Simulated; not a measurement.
# Sr chain started as a strip of triangles: period, moment and channels by functional

How many channels does the Sr chain started as a strip of triangles carry, and how sure is the answer?

Program: an electronic-structure code. Level of theory: DFT PBE, plane waves, PAW; relaxation of a chain's period, in the first sound run; inputs show where later runs differ. Results are calculated unless marked as measured.

**1. Starting point**

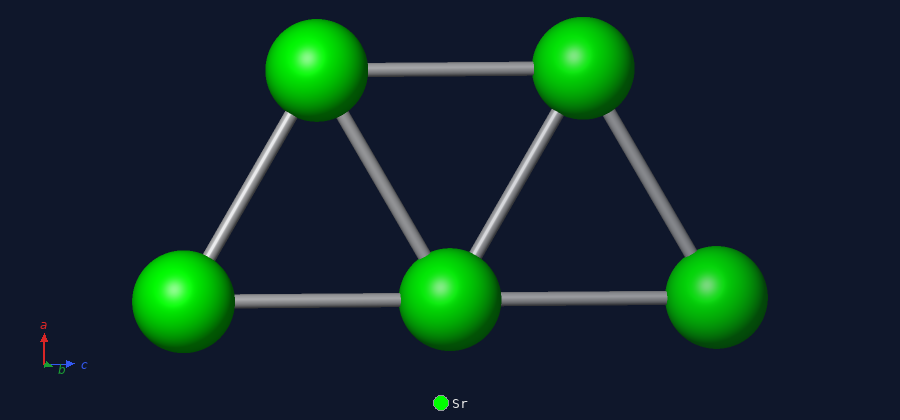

Start, viewed from the side, with the c axis across the page; strontium green. 1×1×2 cells are drawn. Some periodic images of atoms are drawn too.

The cell holds 2 atoms: 2 Sr. Cell: a = 13.500 Å, b = 12.000 Å, c = 3.816 Å, α = 90.0°, β = 90.0°, γ = 90.0°. Vacuum lies along a and b. The structure's axis is c.

**2. Relaxing the period, level PBE, cutoff 420 eV**

Band widths follow the bond lengths, so the chain is relaxed first. The atoms and the third cell vector are free; the box across stays fixed as vacuum. Moments are seeded so that a magnetic state can form if it lies lower. A Fermi-Dirac smearing is set since the result may be a metal. The pressure printed is a third of the stress's trace over the whole box, vacuum included; only the stress along the axis is relaxed.

The input, input.yaml:

```yaml
crystal:
  lattice:
    - [13.5, 0.0, 0.0]
    - [0.0, 12.0, 0.0]
    - [0.0, 0.0, 3.81615]
  atoms:
    - { symbol: Sr, position: [0.379244444, 0.5, 0.0], spin: 0.5 }
    - { symbol: Sr, position: [0.620755556, 0.5, 0.5], spin: 0.5 }
magnetization:
  spin_polarized: true
kpoints:
  mp_grid: { grid: [1, 1, 21] }
scf:
  occupations: { method: fermi_dirac, width: 0.05 }
hamiltonian:
  xc: pbe
relax:
  cell: { fix: [a, b, alpha, beta, gamma] }
  max_steps: 60
```

Run with:

```bash
$ dft run input.yaml --threads 4 --pin off --max-ram 16384MiB --backend cpu --events-out ev --progress --plain --runs-dir out
```

Numbers of over 12 decimals in the logs are rounded to 6 here.

The program printed:

```text
Engine: dft, aarch64-unknown-linux-gnu
Pseudopotentials: kind: paw
Pseudopotential: Sr, paw, valence charge 10, recommended cutoff 420 eV (normal), Sr.paw
Functional definition: PBE
  parameter kappa = 0.804
  parameter beta = 0.066725
  exchange = pbe_x(kappa = kappa, mu = beta*pi^2/3)
  correlation = pbe_c(beta = beta)
Crystal: 2 atoms, lattice volume = 618.216 Å³
Basis set: ecut = 420 eV, 12097 PW (Γ), exchange–correlation on 192×162×54 points (8 copies of the dense FFT grid, shifted against one another)
Bands: 15, of which v1, the nominal top of the filled ones, is band 10 counted from 1 (9 counted from 0)
Symmetry: 8 space group operations
Space group: Pmma (ITA 51), of the structure as read, at distance tolerance 8.5e-5 Å
Magnetic group: BNS 51.289 (UNI 387), of the structure as read, at distance tolerance 8.5e-5 Å
k-points: 11 of 21
Non-local potential: Sr, projectors of the file, l = 0: 3, l = 1: 2, l = 2: 2
PAW form: soft (Blöchl's): semilocal exchange-correlation on the pseudo side does not see the compensation charge
PAW one-centre angular grid: Sr, 110 points (default); XC on 64 Gauss nodes
Initial density: superposition of atomic densities (neutral atoms: chi_scale 0, normalization atom)
Starting moments: Σ|m| = 1 μB on 2 of 2 sites
Initial wavefunctions: pseudopotential atomic-orbital guess
Functional: x = pbe(κ = 0.804, μ = 0.219515), c = pbe(β = 0.066725)
SCF iter   1: F=—  HF=-7086.812636 eV  |F-HF|=—  |Δ(HF+E_count)|=         —  Δρ=7.01e-3 (↑6.12e-3 ↓7.01e-3)  dr2=3.75e0  dr2_m=1.17e-1  M=0.317 μB ∫|m|=0.318 μB  β_m=0.30  ethr=3.10e-3  ⟨swp⟩=11.5  Hψ=2987  notcnv=0
preconditioner: auto → LDOS  [metal: Δε(μ)=0.034 eV  Ē_g=2.131 eV  σ=0.050 eV  W_gap=0.16  n_scr=30 (ndim 8)  ℏωp=3.0 eV  f_vac=0.625  D(μ)=4.22/eV (n_scr^D=16)]
spin=Collinear: LDOS preconditioning applied to the charge; magnetization (m = ρ↑ − ρ↓) channel mixes plain (no charge-response kernel on spin).
SCF iter   2: F=—  HF=-7086.411008 eV  |F-HF|=—  |Δ(HF+E_count)|=   4.02e-1  Δρ=4.84e-3 (↑4.30e-3 ↓4.84e-3)  dr2=1.71e0  dr2_m=5.96e-2  M=0.333 μB ∫|m|=0.334 μB  β_m=0.30  ethr=3.10e-3  ⟨swp⟩=3.0  Hψ=615  notcnv=0
SCF iter   3: F=—  HF=-7086.130091 eV  |F-HF|=—  |Δ(HF+E_count)|=   2.81e-1  Δρ=2.78e-3 (↑2.78e-3 ↓2.41e-3)  dr2=8.30e-2  dr2_m=3.04e-2  M=0.376 μB ∫|m|=0.377 μB  β_m=0.30  ethr=3.10e-3  ⟨swp⟩=4.7  Hψ=747  notcnv=0  defer=1
SCF iter   4: F=—  HF=-7086.160659 eV  |F-HF|=—  |Δ(HF+E_count)|=   3.06e-2  Δρ=1.83e-3 (↑1.72e-3 ↓1.83e-3)  dr2=7.72e-2  dr2_m=1.52e-2  M=0.410 μB ∫|m|=0.411 μB  β_m=0.30  ethr=4.15e-4  ⟨swp⟩=3.5  Hψ=763  notcnv=0
SCF iter   5: F=—  HF=-7086.159887 eV  |F-HF|=—  |Δ(HF+E_count)|=   7.72e-4  Δρ=1.22e-3 (↑1.21e-3 ↓1.22e-3)  dr2=5.97e-3  dr2_m=7.71e-3  M=0.463 μB ∫|m|=0.464 μB  β_m=0.30  ethr=3.86e-4  ⟨swp⟩=3.0  Hψ=516  notcnv=0
SCF iter   6: F=—  HF=-7086.167984 eV  |F-HF|=—  |Δ(HF+E_count)|=   8.10e-3  Δρ=8.62e-4 (↑8.41e-4 ↓8.62e-4)  dr2=1.05e-3  dr2_m=4.01e-3  M=0.495 μB ∫|m|=0.495 μB  β_m=0.30  ethr=2.98e-5  ⟨swp⟩=2.8  Hψ=634  notcnv=0
SCF iter   7: F=—  HF=-7086.172450 eV  |F-HF|=—  |Δ(HF+E_count)|=   4.47e-3  Δρ=6.31e-4 (↑6.31e-4 ↓6.28e-4)  dr2=5.41e-4  dr2_m=2.16e-3  M=0.528 μB ∫|m|=0.529 μB  β_m=0.30  ethr=5.27e-6  ⟨swp⟩=2.0  Hψ=402  notcnv=0
SCF iter   8: F=—  HF=-7086.176092 eV  |F-HF|=—  |Δ(HF+E_count)|=   3.64e-3  Δρ=4.97e-4 (↑4.97e-4 ↓4.34e-4)  dr2=4.66e-4  dr2_m=1.21e-3  M=0.551 μB ∫|m|=0.554 μB  β_m=0.30  ethr=2.71e-6  ⟨swp⟩=3.2  Hψ=566  notcnv=0
SCF iter   9: F=—  HF=-7086.178521 eV  |F-HF|=—  |Δ(HF+E_count)|=   2.43e-3  Δρ=3.70e-4 (↑3.70e-4 ↓3.37e-4)  dr2=1.98e-4  dr2_m=7.01e-4  M=0.571 μB ∫|m|=0.575 μB  β_m=1.00  ethr=2.33e-6  ⟨swp⟩=2.2  Hψ=407  notcnv=0
SCF iter  10: F=—  HF=-7086.183491 eV  |F-HF|=—  |Δ(HF+E_count)|=   4.97e-3  Δρ=1.94e-4 (↑1.94e-4 ↓1.47e-4)  dr2=6.04e-4  dr2_m=1.38e-4  M=0.629 μB ∫|m|=0.638 μB  β_m=1.00  ethr=9.91e-7  ⟨swp⟩=3.2  Hψ=653  notcnv=0
SCF iter  11: F=—  HF=-7086.185481 eV  |F-HF|=—  |Δ(HF+E_count)|=   1.99e-3  Δρ=2.60e-4 (↑2.60e-4 ↓1.79e-4)  dr2=3.83e-3  dr2_m=9.63e-5  M=0.670 μB ∫|m|=0.682 μB  β_m=1.00  ethr=9.91e-7  ⟨swp⟩=3.7  Hψ=616  notcnv=0
SCF iter  12: F=—  HF=-7086.185929 eV  |F-HF|=—  |Δ(HF+E_count)|=   4.49e-4  Δρ=2.23e-4 (↑2.23e-4 ↓1.76e-4)  dr2=3.59e-3  dr2_m=4.87e-5  M=0.690 μB ∫|m|=0.704 μB  β_m=1.00  ethr=9.91e-7  ⟨swp⟩=2.4  Hψ=431  notcnv=0
SCF iter  13: F=—  HF=-7086.185518 eV  |F-HF|=—  |Δ(HF+E_count)|=   4.11e-4  Δρ=8.06e-5 (↑7.39e-5 ↓8.06e-5)  dr2=4.74e-4  dr2_m=1.18e-5  M=0.693 μB ∫|m|=0.709 μB  β_m=1.00  ethr=9.91e-7  ⟨swp⟩=3.4  Hψ=630  notcnv=0
SCF iter  14: F=—  HF=-7086.185647 eV  |F-HF|=—  |Δ(HF+E_count)|=   1.29e-4  Δρ=9.29e-5 (↑9.29e-5 ↓8.87e-5)  dr2=7.40e-4  dr2_m=9.24e-6  M=0.701 μB ∫|m|=0.718 μB  β_m=0.30  ethr=9.91e-7  ⟨swp⟩=2.0  Hψ=373  notcnv=0
Mixer restart at iter 14: flushing history
spin-set hold released at iteration 14 (site moments contracting): the magnetisation degrees of freedom join the quasi-Newton model from the next iteration; the mixer history was flushed
SCF iter  15: F=—  HF=-7086.185607 eV  |F-HF|=—  |Δ(HF+E_count)|=   3.93e-5  Δρ=7.16e-5 (↑6.81e-5 ↓7.16e-5)  dr2=4.47e-4  dr2_m=6.35e-6  M=0.702 μB ∫|m|=0.719 μB  β_m=0.65  ethr=9.91e-7  ⟨swp⟩=1.3  Hψ=336  notcnv=0
SCF iter  16: F=—  HF=-7086.185571 eV  |F-HF|=—  |Δ(HF+E_count)|=   3.65e-5  Δρ=2.20e-5 (↑1.94e-5 ↓2.20e-5)  dr2=7.26e-6  dr2_m=1.73e-6  M=0.706 μB ∫|m|=0.724 μB  β_m=0.82  ethr=9.91e-7  ⟨swp⟩=2.4  Hψ=465  notcnv=0
SCF iter  17: F=—  HF=-7086.185577 eV  |F-HF|=—  |Δ(HF+E_count)|=   5.86e-6  Δρ=1.32e-5 (↑1.32e-5 ↓1.08e-5)  dr2=8.76e-7  dr2_m=7.21e-7  M=0.709 μB ∫|m|=0.726 μB  β_m=0.91  ethr=3.63e-8  ⟨swp⟩=2.6  Hψ=555  notcnv=0
SCF iter  18: F=—  HF=-7086.185585 eV  |F-HF|=—  |Δ(HF+E_count)|=   8.33e-6  Δρ=8.43e-6 (↑8.19e-6 ↓8.43e-6)  dr2=6.24e-7  dr2_m=3.55e-7  M=0.712 μB ∫|m|=0.729 μB  β_m=0.96  ethr=4.38e-9  ⟨swp⟩=3.4  Hψ=651  notcnv=0
SCF iter  19: F=—  HF=-7086.185590 eV  |F-HF|=—  |Δ(HF+E_count)|=   4.53e-6  Δρ=5.80e-6 (↑5.16e-6 ↓5.80e-6)  dr2=8.19e-8  dr2_m=1.58e-7  M=0.715 μB ∫|m|=0.732 μB  β_m=0.98  ethr=5.00e-10  ⟨swp⟩=3.8  Hψ=1548  notcnv=0
SCF iter  20: F=—  HF=-7086.185593 eV  |F-HF|=—  |Δ(HF+E_count)|=   3.00e-6  Δρ=2.99e-6 (↑2.53e-6 ↓2.99e-6)  dr2=6.74e-8  dr2_m=3.50e-8  M=0.719 μB ∫|m|=0.735 μB  β_m=0.99  ethr=4.09e-10  ⟨swp⟩=6.6  Hψ=1380  notcnv=0
SCF iter  21: F=—  HF=-7086.185593 eV  |F-HF|=—  |Δ(HF+E_count)|=   7.76e-7  Δρ=8.60e-7 (↑8.60e-7 ↓7.58e-7)  dr2=8.14e-9  dr2_m=2.09e-9  M=0.721 μB ∫|m|=0.738 μB  β_m=0.97  ethr=3.37e-10  ⟨swp⟩=6.3  Hψ=1333  notcnv=0
[...]
iter 9 did not close the SCF: its close was put off for a magnetic moment that had not settled (scf_convergence_deferred on its scf_iter line)
SCF iter   9: F=-7086.379711 eV  HF=-7086.379711 eV  |F-HF|=6.77e-8  |Δ(HF+E_count)|=   5.61e-7  Δρ=1.57e-6 (↑1.42e-6 ↓1.57e-6)  dr2=7.14e-9  dr2_m=1.26e-8  M=0.362 μB ∫|m|=0.412 μB  β_m=0.99  ethr=2.02e-10  ⟨swp⟩=2.5  Hψ=1253  notcnv=0
iter 10 did not close the SCF: its close was put off for a magnetic moment that had not settled (scf_convergence_deferred on its scf_iter line)
SCF iter  10: F=-7086.379712 eV  HF=-7086.379712 eV  |F-HF|=1.01e-8  |Δ(HF+E_count)|=   2.03e-7  Δρ=5.72e-7 (↑4.82e-7 ↓5.72e-7)  dr2=1.91e-9  dr2_m=1.51e-9  M=0.361 μB ∫|m|=0.411 μB  β_m=1.00  ethr=3.57e-11  ⟨swp⟩=2.0  Hψ=1202  notcnv=0
iter 11 did not close the SCF: its close was put off for a magnetic moment that had not settled (scf_convergence_deferred on its scf_iter line)
SCF iter  11: F=-7086.379712 eV  HF=-7086.379712 eV  |F-HF|=1.23e-9  |Δ(HF+E_count)|=   2.82e-8  Δρ=1.76e-7 (↑1.43e-7 ↓1.76e-7)  dr2=2.74e-10  dr2_m=1.26e-10  M=0.361 μB ∫|m|=0.411 μB  β_m=1.00  ethr=9.55e-12  ⟨swp⟩=1.1  Hψ=1074  notcnv=0
SCF iter  12: F=-7086.379712 eV  HF=-7086.379712 eV  |F-HF|=1.86e-10  |Δ(HF+E_count)|=   3.31e-9  Δρ=6.23e-8 (↑6.23e-8 ↓5.54e-8)  dr2=8.77e-12  dr2_m=1.98e-11  M=0.361 μB ∫|m|=0.411 μB  ethr=1.37e-12  ⟨swp⟩=1.0  Hψ=1060  notcnv=0
SCF 3 converged in 12 iterations: F = -7086.379712 eV  dr2 = 8.77e-12
relax step   3: F+E_penalty+E_count = -7086.37971163 eV  Δ(F+E_penalty+E_count) = -9.302e-2 eV  max|allowed force component| = 2.907e-2 eV/Å  Δτ_max = 0.0599 Å  P = +0.103 GPa  Ω = 661.833 Å³  energy of the carried Pulay correction = -7.298e-5 eV  fix = [a, b, alpha, beta, gamma]  reactions: a +0.057, b +0.002 GPa  (12 SCF iters, dr2 threshold 2.00e-7 eV, accepted)
[...]
relax step   4: F+E_penalty+E_count = -7086.40278649 eV  Δ(F+E_penalty+E_count) = -2.307e-2 eV  max|allowed force component| = 1.707e-4 eV/Å  Δτ_max = 0.0100 Å  P = +0.012 GPa  Ω = 692.744 Å³  energy of the carried Pulay correction = -1.218e-4 eV  fix = [a, b, alpha, beta, gamma]  reactions: a +0.034, b -0.002 GPa  (12 SCF iters, dr2 threshold 1.58e-7 eV, accepted)
Basis set: ecut = 420 eV, 13527 PW (Γ), exchange–correlation on 192×162×60 points (8 copies of the dense FFT grid, shifted against one another)
Initial wavefunctions: pseudopotential atomic-orbital guess (no wavefunctions were taken with the density)
iter 1 solved again at ethr=1.92e-5 eV; its pass at ethr=3.10e-3 eV (dr2=3.85e-3 eV) is discarded
SCF iter   1: F=—  HF=-7086.402991 eV  |F-HF|=—  |Δ(HF+E_count)|=         —  Δρ=1.20e-5 (↑1.20e-5 ↓1.17e-5)  dr2=8.26e-7  dr2_m=6.93e-10  M=0.189 μB ∫|m|=0.227 μB  β_m=0.30  ethr=1.92e-5  ⟨swp⟩=3.1  Hψ=3584  notcnv=0
eigensolver tolerance schedule: the retry pair's looser diagonalisation over-reported the residual by 4657.85 of it (diagonalisation noise at an unbounded share of the residual, at the tolerance the schedule requests for it); recorded, not acted on — ethr = c·dr2/N_el stays at c = 1.0e-1
preconditioner: auto → LDOS  [metal: Δε(μ)=0.011 eV  Ē_g=1.857 eV  σ=0.050 eV  W_gap=0.06  n_scr=32 (ndim 8)  ℏωp=2.8 eV  f_vac=0.631  D(μ)=3.70/eV (n_scr^D=10)]
spin=Collinear: LDOS preconditioning applied to the charge; magnetization (m = ρ↑ − ρ↓) channel mixes plain (no charge-response kernel on spin).
SCF iter   2: F=—  HF=-7086.403043 eV  |F-HF|=—  |Δ(HF+E_count)|=   5.13e-5  Δρ=6.03e-6 (↑6.03e-6 ↓6.02e-6)  dr2=1.22e-7  dr2_m=1.57e-10  M=0.189 μB ∫|m|=0.227 μB  β_m=0.34  ethr=4.13e-9  ⟨swp⟩=3.8  Hψ=792  notcnv=0
SCF iter   3: F=—  HF=-7086.403044 eV  |F-HF|=—  |Δ(HF+E_count)|=   1.27e-6  Δρ=3.97e-6 (↑3.97e-6 ↓3.96e-6)  dr2=4.78e-8  dr2_m=7.55e-11  M=0.189 μB ∫|m|=0.227 μB  β_m=0.62  ethr=6.11e-10  ⟨swp⟩=2.9  Hψ=576  notcnv=0
SCF iter   4: F=—  HF=-7086.403045 eV  |F-HF|=—  |Δ(HF+E_count)|=   1.30e-6  Δρ=2.97e-7 (↑2.97e-7 ↓2.96e-7)  dr2=5.34e-10  dr2_m=2.05e-12  M=0.189 μB ∫|m|=0.227 μB  β_m=0.64  ethr=2.39e-10  ⟨swp⟩=2.4  Hψ=583  notcnv=0
SCF iter   5: F=—  HF=-7086.403045 eV  |F-HF|=—  |Δ(HF+E_count)|=   1.47e-7  Δρ=1.19e-7 (↑1.19e-7 ↓1.19e-7)  dr2=2.03e-10  dr2_m=1.07e-12  M=0.189 μB ∫|m|=0.227 μB  β_m=0.82  ethr=2.67e-12  ⟨swp⟩=4.6  Hψ=747  notcnv=0
SCF iter   6: F=—  HF=-7086.403045 eV  |F-HF|=—  |Δ(HF+E_count)|=  1.03e-10  Δρ=5.00e-8 (↑5.00e-8 ↓4.87e-8)  dr2=3.51e-11  dr2_m=5.42e-13  M=0.189 μB ∫|m|=0.227 μB  β_m=0.87  ethr=1.02e-12  ⟨swp⟩=3.5  Hψ=632  notcnv=0
SCF iter   7: F=-7086.403045 eV  HF=-7086.403045 eV  |F-HF|=3.00e-11  |Δ(HF+E_count)|=  4.17e-10  Δρ=2.31e-8 (↑2.31e-8 ↓2.18e-8)  dr2=7.62e-12  dr2_m=2.61e-13  M=0.189 μB ∫|m|=0.227 μB  ethr=1.00e-12  ⟨swp⟩=7.3  Hψ=1425  notcnv=0
SCF 5 converged in 7 iterations: F = -7086.403045 eV  dr2 = 7.62e-12
relax step   5: F+E_penalty+E_count = -7086.40304499 eV  Δ(F+E_penalty+E_count) = -2.585e-4 eV  max|allowed force component| = 1.306e-4 eV/Å  Δτ_max = 0.0000 Å  P = +0.012 GPa  Ω = 692.744 Å³  fix = [a, b, alpha, beta, gamma]  reactions: a +0.034, b -0.002 GPa  stress off target by 5.20e-3 GPa on what of the cell is left free  SCF on the basis re-selected at this cell (its energy is not comparable with the rows above)  (7 SCF iters)
basis re-selected at this cell: Δ(F+E_penalty+E_count) = -2.585e-4 eV, ΔP = +0.000 GPa vs the last step (what re-selecting the basis moved, of the pressure what is left beyond the Pulay correction that the steps carried, after the strain that the cell walked since its last selection, with what the two solves' SCF thresholds leave and, on support functions, any second-order correction that the steps lacked; it is no measure of the basis error at this ecutwfc). The dense FFT grid was sized anew with the basis: this SCF ran on 96×81×30 points, the steps before it on 96×81×27, so part of this shift can come from that change (see relax.cell in the input reference). [rest of the remark cut]
SCF converged after 7 iterations
Magnetization: 0.1891 μB (10.0946 up, 9.9054 down)
Absolute magnetization: 0.2270 μB (∫|ρ↑−ρ↓|, with the PAW one-centre terms)
Spin contamination: 0.0043 ħ² per cell (⟨S²⟩ above its minimum at these occupations)
Per-site moments (μB) at R_I (Å): [(0.022462, 1.703451), (0.022462, 1.703451)]
Free energy (F): -7086.403045 eV
Harris-Foulkes:  -7086.403045 eV  (|F-HF|=3.00e-11)
Internal energy: -7086.374207 eV  (E = F + TS)
E sigma→0 (E₀):  -7086.388626 eV
Entropy (-TS):   -0.028838 eV (-14.419 meV/atom)
Fermi energy:    -1.047852 eV
--- Per-component energies (eV) ---
  E_band       = -410.547950
  E_kinetic    = 478.322973
  E_local      = -3243.192618  (includes V_loc(G=0)·N_el)
  E_nonlocal   = 407.228258
  E_hartree    = 1171.529528
  E_xc         = -339.383128
  E_vxc        = -314.358184  (∫ρ·V_xc dr)
  E_paw        = -5389.585383  (= ΣΔE_a)
  E_vpaw       = -81.607465  (= ΣTr[D̂ρ^β])
  E_aug_tail   = -0.000002  (compensation charges beyond the density's cutoff)
  E_ewald      = -171.293835
  E_smearing   = -0.028838  (= −TS)
  E_closure    = 0.000000  (closes the sum)
  Σ components = -7086.403045   (vs F -7086.403045, Δ=0.00e0)
--- Forces (eV/Å), atoms counted from 1 ---
  atom   1  Sr    -0.00013061     0.00000000     0.00000000
  atom   2  Sr     0.00013061     0.00000000     0.00000000
  max |Σ_I F_I| component: 2.71e-20 eV/Å
--- Stress (GPa, compression-positive) ---
        0.034167       0.000000       0.000000
        0.000000      -0.002400       0.000000
        0.000000       0.000000       0.005196
  P = ⅓ Tr σ = 0.0123 GPa (0.123 kbar)
--- Relaxed structure (4 steps of the walk, 4 accepted, 1 SCFs on fresh bases) ---
  F+E_penalty+E_count = -7086.40304499 eV   max|allowed force component| = 1.306e-4 eV/Å   (the final SCF, on the basis selected at the relaxed cell)
  cell:  # Å, volume = 692.7439 Å³
    - [13.5, 0.0, 0.0]
    - [0.0, 12.0, 0.0]
    - [0.0, 0.0, 4.276197]
  atoms:
    - { symbol: Sr, position: [0.369149, 0.5, 0.0] }
    - { symbol: Sr, position: [0.630851, 0.5, 0.500000] }
```

It took 31 s on 4 threads of Arm Neoverse V2, shared host; peak memory 0.88 GiB.

The steps of the relaxation:

| step | energy less that of the first step (eV) | largest force component (eV/Å) | pressure (GPa) | volume (Å³) |
| --- | --- | --- | --- | --- |
| 1 | 0.0000 | 0.4466 | 0.41 | 618.22 |
| 2 | -0.1011 | 0.2021 | 0.27 | 631.48 |
| 3 | -0.1941 | 0.0291 | 0.10 | 661.83 |
| 4 | -0.2172 | 0.0002 | 0.01 | 692.74 |
| 5* | -0.2175 | 0.0001 | 0.01 | 692.74 |

Relaxation steps marked * repeat the geometry before them on a plane-wave basis chosen anew for their cell, so energy and pressure can jump there.

The run keeps the 8 symmetry operations that it works with, so distortions that break them were not tested.

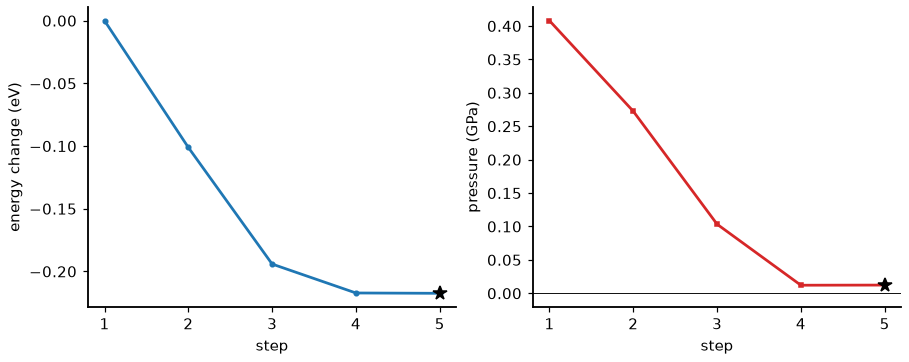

Energy and pressure along the relaxation. Stars mark steps on a basis chosen anew.

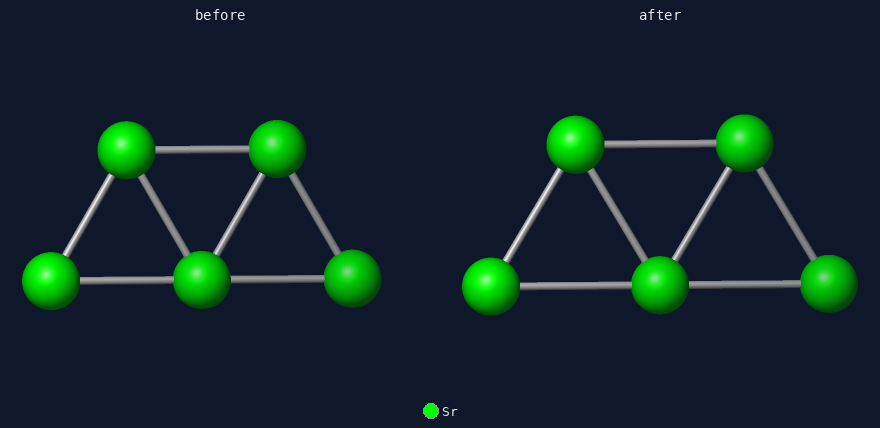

The structure before and after the relaxation, drawn at the same scale.

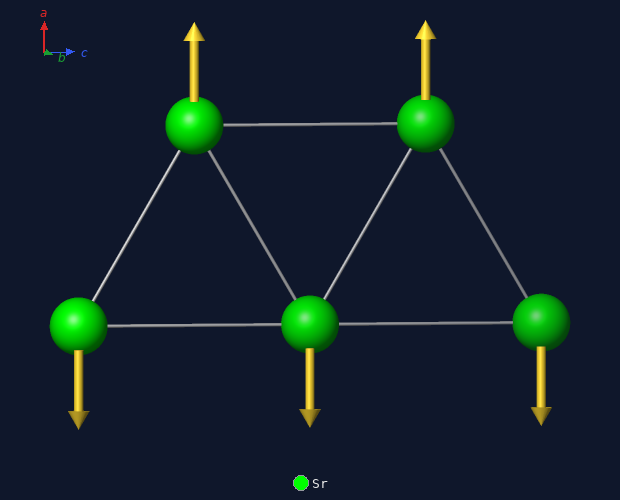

Displacements in the relaxation, exaggerated, measured against the changing cell; the longest in the cell stands for 0.14 Å. 1×1×2 cells are drawn. Some periodic images of atoms are drawn too.

| cell as run | before | after | change |
| --- | --- | --- | --- |
| c (Å) | 3.816 | 4.276 | +12.1 % |

The atoms that moved most (Å, along periodic axes as changes of fractional coordinates times the final cell, across vacuum about the mean position):

| atom | dx | dy | dz | length |
| --- | --- | --- | --- | --- |
| Sr1 | -0.136 | 0.000 | 0.000 | 0.136 |
| Sr2 | 0.136 | 0.000 | 0.000 | 0.136 |

The relaxed structure:

```
Sr
1.0
    13.50000    0.00000    0.00000
     0.00000   12.00000    0.00000
     0.00000    0.00000    4.27620
Sr
2
Direct
  0.36915 0.50000 0.00000
  0.63085 0.50000 0.50000
```

This step gave:

```yaml
energy_at_zero_smearing: -7086.3886 eV
total_moment: 0.1891 μB
absolute_moment: 0.2270 μB
cell_length_along_the_wire: 4.276 Å
```

The cell's length comes to 4.276 Å with an absolute moment of 0.23 μB a cell. That is +12 % against the start, more than a small adjustment.

The cell grew by 12.1 % in its periodic edges. From the first step to the last the energy fell by 0.217 eV, across changes of basis, and the largest move was 0.14 Å (Sr1 and 1 other atom alike).

(Continued in part 2 of 3.)

[Logs are printed without paths, hosts, clocks, repeated set-up lines and the standing remarks that a program may print on its own settings, such as how far it seeks lower states.]

[Hosts, paths, dates, database ids (printed as entryN), source tags and the programs' standing remarks are cut or masked in the printed files.]
